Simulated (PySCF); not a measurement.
## Atomic calculation for Bi³⁺

System: Bi³⁺, configuration 1s2 2s2 2p6 3s2 3p6 3d10 4s2 4p6 4d10 4f14 5s2 5p6 5d10 6s2, multiplicity 1.
Method: unrestricted M06-L, aug-cc-pwCVTZ-DK3 plus 1 even-tempered diffuse shell per l, spin-free X2C-1e, Gaussian nucleus (PySCF).

Input:
```python
from pyscf import gto, scf, dft, mp, cc
import basis_set_exchange as bse
mol = gto.M(atom="Bi 0 0 0", charge=3, spin=0, symmetry="D2h",
            basis=gto.basis.parse(bse.get_basis("aug-cc-pwCVTZ-DK3", elements=["Bi"], fmt="nwchem", augment_diffuse=1)),
            nucmod="G")
mf = dft.UKS(mol, xc="M06L").sfx2c1e()
mf.irrep_nelec = {'Ag': (12, 12), 'B1g': (3, 3), 'B2g': (3, 3), 'B3g': (3, 3), 'Au': (1, 1), 'B1u': (6, 6), 'B2u': (6, 6), 'B3u': (6, 6)}
mf.kernel()
```

The script is an equivalent of what the driver set up; the driver started from orbitals of its own, so the log can be shorter than this script's would be, and it computed the properties (radii, ⟨L²⟩, response) afterwards. It held the occupations shell by shell, which the script's counts by irreducible representation don't always enforce.

The program's output (extracts):
```
damping factor = 0
level_shift factor = 0
DIIS = <class 'pyscf.scf.diis.CDIIS'>
diis_start_cycle = 1
diis_space = 10
diis_damp = 0
SCF conv_tol = 1e-09
SCF conv_tol_grad = None
number electrons alpha = 40  beta = 40
XC functionals = M06L
    Y. Zhao and D. G. Truhlar.,  J. Chem. Phys. 125, 194101 (2006)
    Y. Zhao and D. G. Truhlar.,  J. Chem. Phys. 125, 194101 (2006)
    Y. Zhao and D. G. Truhlar.,  Theor. Chem. Acc. 120, 215 (2008)
cycle= 1 E= -21530.7512541846  delta_E= -0.0121  |g|= 0.114  |ddm|= 1.52
cycle= 2 E= -21530.7515510532  delta_E= -0.000297  |g|= 0.0759  |ddm|= 0.378
cycle= 3 E= -21530.7518334635  delta_E= -0.000282  |g|= 0.0103  |ddm|= 0.0476
cycle= 4 E= -21530.7518458045  delta_E= -1.23e-05  |g|= 0.00086  |ddm|= 0.0138
cycle= 5 E= -21530.7518459619  delta_E= -1.57e-07  |g|= 3.73e-05  |ddm|= 0.00618
cycle= 6 E= -21530.7518459622  delta_E= -3.64e-10  |g|= 1.82e-06  |ddm|= 0.000771
converged SCF energy = -21530.7518459622  <S^2> = 0  2S+1 = 1
```

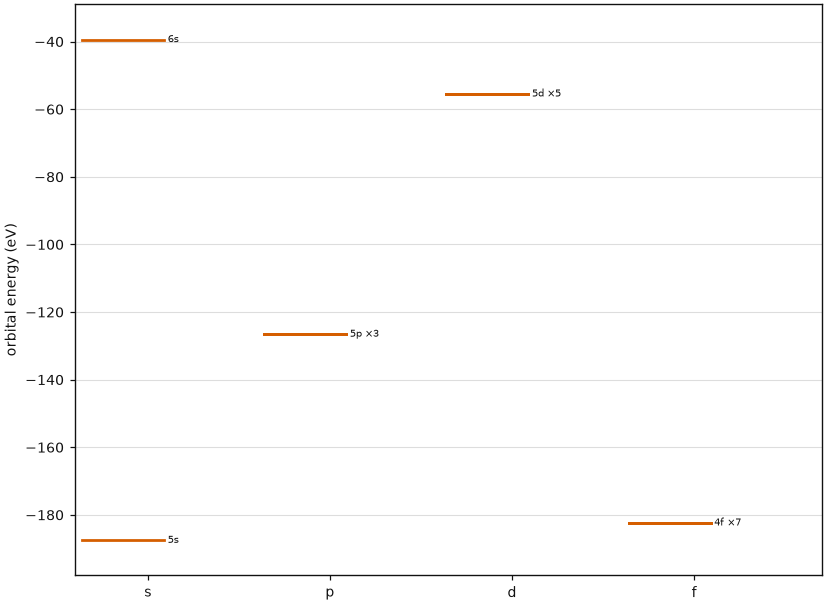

**Figure 1.** Orbital energies of the mean field, from the top down to −187.5 eV, by angular momentum; ×n counts the orbitals under one label. The highest filled orbital is 6s at −39.4 eV, the lowest empty one p at −27.0 eV.

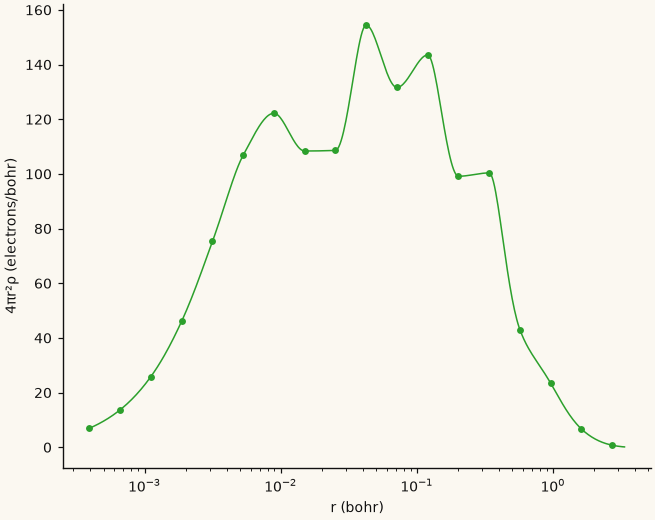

**Figure 2.** Spherically averaged radial density 4πr²ρ of the mean field; markers are the stored points, which are sparse, and the line is a monotone interpolation between them. The largest stored value is 154 electrons/bohr at r = 0.042 bohr. Root-mean-square radii of the shells: 4d 0.453, 4f 0.482, 5s 0.886, 5p 1.01, 5d 1.30, 6s 2.13 bohr.

Key numbers:

```
             quantity                      value
              outcome                  converged
         total energy        −21530.7518 hartree
static polarisability                 10.3 bohr³
  C₆ of the like pair         62.7 hartree bohr⁶
       SCF iterations                          6
             hardware  1 CPU thread, shared host
             CPU time     81 s (integrals apart)
```

Notes:

Radii and densities are those of the two-component orbitals, without the picture-change correction, so the innermost s shells come out slightly too small (about 1 % for 1s near Z = 40, more for heavier atoms).
